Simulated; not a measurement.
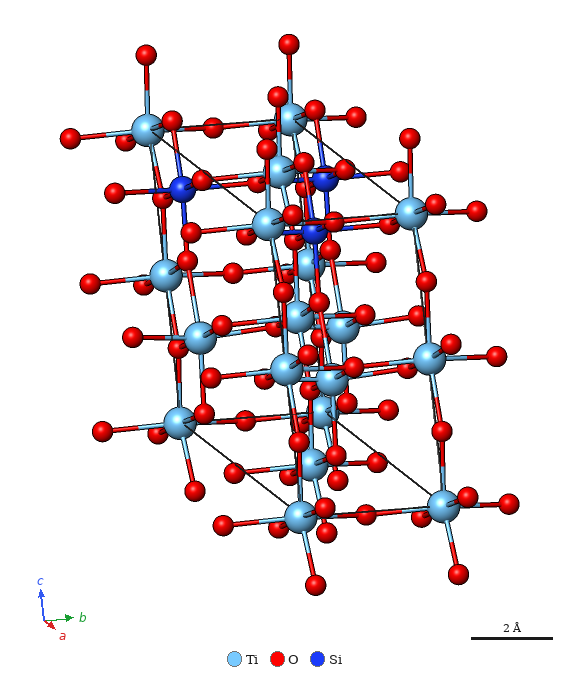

Structure drawing (ball-and-stick), viewed slightly off an axis. The wireframe shows the conventional unit cell. Some neighbours outside the box are added.

Ti3SiO8, space group Cm (No. 8), a = 10.102 Å, b = 3.713 Å, c = 7.363 Å, α = 90.00°, β = 111.42°, γ = 90.00°. Origin of the cell: a structure type filled with these elements by a generator (whether the compound takes this form wasn't checked). Earlier steps of the study may have refined or changed the cell and positions. It was the input of a calculation with the program.

This one geometry was computed with an electronic-structure code (DFT, plane waves, PAW) at four levels of theory: PBE0, PBE, r2SCAN and HSE06. It was relaxed beforehand with r2SCAN.

Question: Which level gives the highest pressure at this volume, and what does that say about its equilibrium volume?

Answer: Highest: PBE (5.5 GPa), which points to the largest equilibrium volume. Lowest, with the smallest volume: PBE0 (-2.5 GPa) and HSE06 (-2.4 GPa). Levels within 0.5 GPa of each other can't be told apart.

Question: How does the band gap change with the level of theory?

Answer: PBE: a gap of 2.11 eV, indirect; r2SCAN: a gap of 2.46 eV, indirect; HSE06: a gap of 3.62 eV, indirect; PBE0: a gap of 4.38 eV, indirect.

Question: Collect the results in a table.

Answer:
| level | cutoff (eV) | k-mesh of the run's cell | gap (eV) | pressure (GPa) |
| --- | --- | --- | --- | --- |
| PBE0 | 420 | 4×4×2 | 4.38 | -2.5 |
| PBE | 420 | 8×8×4 | 2.11 | 5.5 |
| r2SCAN | 500 | 8×8×4 | 2.46 | 0.0 |
| HSE06 | 420 | 4×4×2 | 3.62 | -2.4 |

Gaps are taken on the k-mesh, the band path or extra points of each run.

Wall times with 12 atoms in the input: PBE band structure, 29 s; r2SCAN single point, 32 s; PBE0 single point, 55 s; HSE06 single point, 1.8 min. They ran on one NVIDIA H100 GPU, with 2 threads of AMD EPYC 7R13 (Zen 3). The times give a sense of scale, and aren't a controlled comparison. The hosts were shared with other jobs. The program was a development build.
